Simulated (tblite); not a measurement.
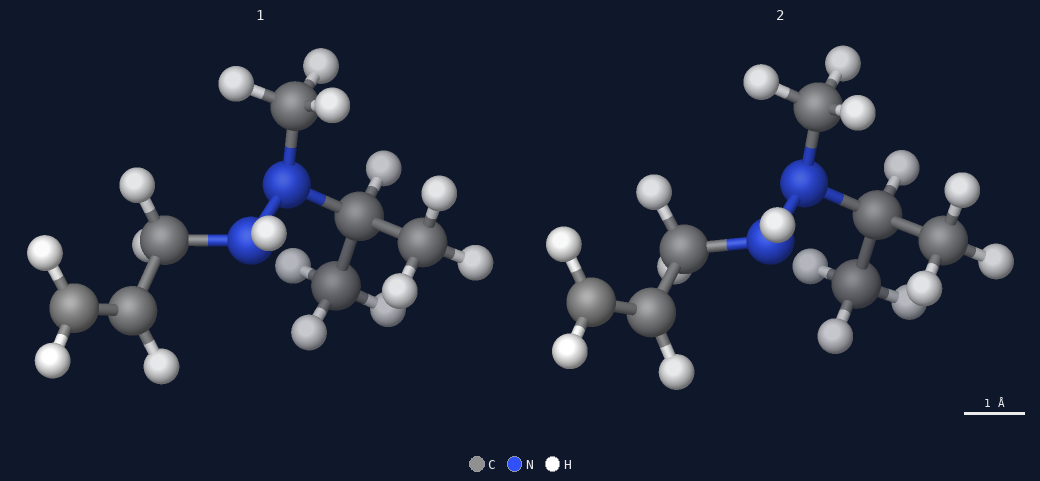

Two geometries of C$_{7}$H$_{16}$N$_{2}$, drawn at one scale. One is the start of a relaxation, the other its converged end. The picture is a ball-and-stick view, seen at a tilt.

Method: tblite, GFN2-xTB geometry optimisation, gas phase. 

Question: Which of the two is the end point?

Answer: Structure 1 is the relaxed one. After 116 geometry steps the energy has fallen by 4.77 kcal/mol. The atom that moves furthest after the best rigid fit is an H atom (0.38 Å). Largest moves by element: H 0.38 Å, C 0.19 Å, N 0.09 Å. Near-neighbour distances that change, for instance: N–N 1.456 → 1.411 Å, C–C 1.349 → 1.319 Å, C–N 1.481 → 1.454 Å, C–H 1.108 → 1.087 Å. Among the angles between lasting bonds that change: N–C–H 110.2° → 106.2°, N–N–C 109.8° → 113.8°, N–C–H 109.8° → 113.8°.

Time and hardware: the GFN2-xTB geometry optimisation behind this (25 atoms in its input) took 2.3 s (wall time) on one thread of AMD EPYC 7R43, with a peak memory of 0.19 GiB. The host was shared, so the time is rough.
